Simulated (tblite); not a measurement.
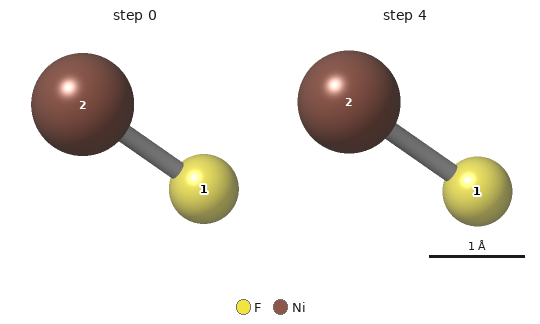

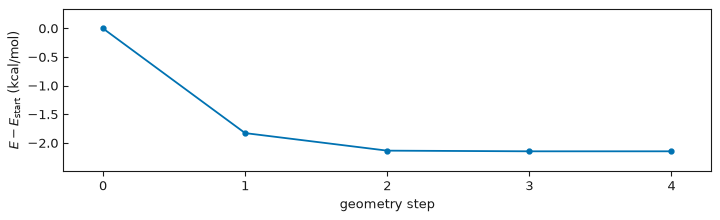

First and last geometry of a relaxation of NiF (multiplicity 2), with the history of the run. The picture is a ball-and-stick view, seen from a free direction.

The calculation used GFN2-xTB geometry optimisation, gas phase in tblite. 

What do the curves and the structures tell?

It converged. The energy falls by 2.14 kcal/mol in 4 geometry steps. The largest moves after the best rigid fit, 0.049 Å, are those of F1 and Ni2. Largest moves by element: Ni 0.049 Å, F 0.049 Å. Some distances before and after: F1–Ni2 1.643 → 1.740 Å.

| step | E − E(0), kcal/mol |
| --- | --- |
| 0 | 0.00 |
| 1 | -1.83 |
| 2 | -2.13 |
| 3 | -2.14 |
| 4 | -2.14 |

Run time: the GFN2-xTB geometry optimisation behind this (2 atoms in its input) took 0.01 s on one thread of Arm Neoverse V1, with a peak memory of 0.18 GiB. The host was shared with other jobs, which can slow a run.
